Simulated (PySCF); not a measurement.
# Two runs on C$_{3}$H$_{4}$N$_{2}$OSi

System: C$_{3}$H$_{4}$N$_{2}$OSi.
Method of the first run: GIAO PBE0/6-31G NMR shielding, non-relativistic, gas phase (PySCF 2.14.0).

The geometry comes from this level: PBE0-D3(BJ)/def2-SVP. Text and figures count atoms from 1; the logs count them from 0 in places.

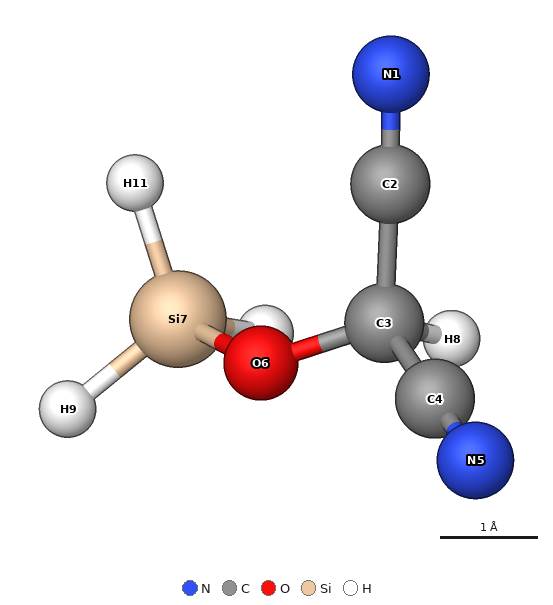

The structure (ball-and-stick view, seen at a tilt; atoms are numbered from 1 in the order of the input). Bond lengths as drawn: C–C 1.47 to 1.48 Å, C–H 1.11 Å, C–N 1.15 to 1.16 Å, C–O 1.38 Å, H–Si 1.48 to 1.49 Å and O–Si 1.69 Å.

### Input file, the first run
```
{"job": {"kind": "nmr", "xc": "PBE0", "basis": "6-31G", "pop": true}, "charge": 0, "multiplicity": 1}
N     -1.201832     2.166803     1.154760
C     -1.087979     1.105191     0.712354
C     -0.840846    -0.248367     0.165862
C     -2.056637    -0.755558    -0.496119
N     -2.997777    -1.186683    -1.008329
O      0.219725    -0.272173    -0.722146
Si     1.840149    -0.021808    -0.298784
H     -0.662872    -0.909475     1.041240
H      2.617870    -0.470291    -1.478685
H      2.131931    -0.849410     0.910673
H      2.076119     1.416801     0.004713
```

The first line tells a small driver script what to run in PySCF; the rest is the geometry in Å.

Launched with:
```bash
OMP_NUM_THREADS=1 python <driver script> task.json out
```

Hardware: 1 CPU thread, shared host.

### Output (the first run)
```
coarse grid: 10576 points
cycle   1  E = -590.1636682397  dE =  1.112e+00  |g| = 8.505e-01  |ddm| = 3.631e+00
cycle   2  E = -589.5514888916  dE =  6.122e-01  |g| = 1.895e+00  |ddm| = 2.941e+00
cycle   3  E = -590.3143334987  dE = -7.628e-01  |g| = 2.536e-01  |ddm| = 2.028e+00
cycle   4  E = -590.3259663592  dE = -1.163e-02  |g| = 8.730e-02  |ddm| = 2.767e-01
cycle   5  E = -590.3275558057  dE = -1.589e-03  |g| = 1.576e-02  |ddm| = 1.047e-01
cycle   6  E = -590.3276247080  dE = -6.890e-05  |g| = 2.651e-03  |ddm| = 2.092e-02
cycle   7  E = -590.3276260602  dE = -1.352e-06  |g| = 1.504e-03  |ddm| = 4.034e-03
final grid: 100232 points
cycle   8  E = -590.2616264549  dE = -9.004e-06  |g| = 7.106e-03  |ddm| = 1.705e-02
cycle   9  E = -590.2616071704  dE =  1.928e-05  |g| = 1.215e-02  |ddm| = 1.856e-02
cycle  10  E = -590.2616362540  dE = -2.908e-05  |g| = 1.980e-03  |ddm| = 1.166e-02
cycle  11  E = -590.2616370839  dE = -8.299e-07  |g| = 5.497e-04  |ddm| = 1.920e-03
cycle  12  E = -590.2616371477  dE = -6.381e-08  |g| = 7.165e-05  |ddm| = 5.763e-04
cycle  13  E = -590.2616371475  dE =  2.244e-10  |g| = 7.955e-05  |ddm| = 1.111e-04
cycle  14  E = -590.2616371488  dE = -1.303e-09  |g| = 2.162e-05  |ddm| = 7.085e-05
cycle  15  E = -590.2616371489  dE = -1.041e-10  |g| = 1.472e-06  |ddm| = 2.235e-05
converged SCF energy = -590.2616371489

GIAO shielding tensors (ppm)
atom      isotropic    diamagn.    paramagn.     s11        s22        s33       span
  0 N      -18.495     332.762    -351.257   -174.500   -162.117    281.132    455.632
  1 C       87.859     265.728    -177.869    -17.591    -13.016    294.183    311.774
  2 C      146.173     235.929     -89.756    127.301    131.523    179.695     52.395
  3 C       87.477     263.544    -176.066    -19.759    -12.675    294.866    314.625
  4 N      -13.722     332.581    -346.303   -166.432   -161.819    287.086    453.517
  5 O      325.103     396.492     -71.389    278.296    329.908    367.104     88.808
  6 Si     434.231     879.247    -445.017    383.977    394.117    524.598    140.621
  7 H       27.677      26.214       1.463     25.176     26.293     31.562      6.386
  8 H       27.287      28.719      -1.432     23.285     25.616     32.961      9.676
  9 H       27.619      28.441      -0.822     24.022     26.086     32.749      8.727
 10 H       27.191      28.709      -1.518     23.191     26.206     32.176      8.986
```

For the second run the input was changed thus:
```diff
-"basis": "6-31G"
+"basis": "STO-3G"
```

How does the second run compare with the first run?

The total energy of the second run is 4440.7 kcal/mol higher, which measures the change of settings and not a stability. The HOMO goes from −9.26 to −5.57 eV. The LUMO goes from −1.27 to 2.38 eV. The dipole moment goes from 4.68 to 4.03 D. Of all shieldings, the largest change is that of Si7, by +115.4 ppm. The SCF takes 14 iterations against 15. The basis functions go from 75 to 43.

### Output (the second run)
```
coarse grid: 10576 points
cycle   1  E = -582.9823841427  dE =  1.135e+00  |g| = 9.106e-01  |ddm| = 4.785e+00
cycle   2  E = -582.1989274517  dE =  7.835e-01  |g| = 1.976e+00  |ddm| = 2.994e+00
cycle   3  E = -583.2069687014  dE = -1.008e+00  |g| = 2.208e-01  |ddm| = 2.124e+00
cycle   4  E = -583.2197003880  dE = -1.273e-02  |g| = 6.082e-02  |ddm| = 3.206e-01
cycle   5  E = -583.2207331152  dE = -1.033e-03  |g| = 9.499e-03  |ddm| = 8.393e-02
cycle   6  E = -583.2207667579  dE = -3.364e-05  |g| = 2.575e-03  |ddm| = 1.809e-02
cycle   7  E = -583.2207677765  dE = -1.019e-06  |g| = 1.738e-03  |ddm| = 3.728e-03
final grid: 100232 points
cycle   8  E = -583.1848637764  dE = -1.041e-06  |g| = 5.083e-03  |ddm| = 1.417e-02
cycle   9  E = -583.1848480701  dE =  1.571e-05  |g| = 9.231e-03  |ddm| = 1.501e-02
cycle  10  E = -583.1848703362  dE = -2.227e-05  |g| = 1.543e-03  |ddm| = 9.884e-03
cycle  11  E = -583.1848709801  dE = -6.439e-07  |g| = 1.843e-04  |ddm| = 1.775e-03
cycle  12  E = -583.1848709865  dE = -6.413e-09  |g| = 1.062e-04  |ddm| = 2.525e-04
cycle  13  E = -583.1848709892  dE = -2.733e-09  |g| = 1.639e-05  |ddm| = 1.128e-04
cycle  14  E = -583.1848709893  dE = -8.845e-11  |g| = 3.276e-06  |ddm| = 2.789e-05
converged SCF energy = -583.1848709893

GIAO shielding tensors (ppm)
atom      isotropic    diamagn.    paramagn.     s11        s22        s33       span
  0 N       64.788     320.495    -255.708    -56.771    -49.885    301.018    357.789
  1 C      147.207     266.288    -119.081     73.792     75.718    292.112    218.320
  2 C      183.819     244.424     -60.605    160.921    171.977    218.559     57.638
  3 C      148.208     264.297    -116.089     75.049     77.329    292.247    217.198
  4 N       66.941     319.393    -252.452    -56.055    -48.433    305.312    361.368
  5 O      416.710     376.288      40.422    324.826    428.406    496.898    172.072
  6 Si     549.582     867.808    -318.226    499.606    507.423    641.718    142.112
  7 H       29.291      29.855      -0.563     25.787     27.341     34.747      8.960
  8 H       29.454      30.147      -0.693     25.397     27.067     35.898     10.501
  9 H       30.002      31.328      -1.327     26.290     27.868     35.847      9.557
 10 H       29.631      31.339      -1.708     25.621     28.053     35.218      9.597
```

### The two runs side by side

```csv
quantity,the first run,the second run
outcome,converged,converged
total energy (hartree),−590.261637,−583.184871
HOMO (eV),−9.26,−5.57
LUMO (eV),−1.27,2.38
dipole moment (D),4.68,4.03
shielding of N1 (ppm),−18.5,64.8
shielding of C2 (ppm),87.9,147.2
shielding of C3 (ppm),146.2,183.8
shielding of C4 (ppm),87.5,148.2
shielding of N5 (ppm),−13.7,66.9
shielding of O6 (ppm),325.1,416.7
shielding of Si7 (ppm),434.2,549.6
SCF iterations,15,14
basis functions,75,43
wall time (shared host),6.2 s,3 s
```

Hardware for the timed runs behind this: one thread of Arm Neoverse V2. The machines were shared with other jobs.
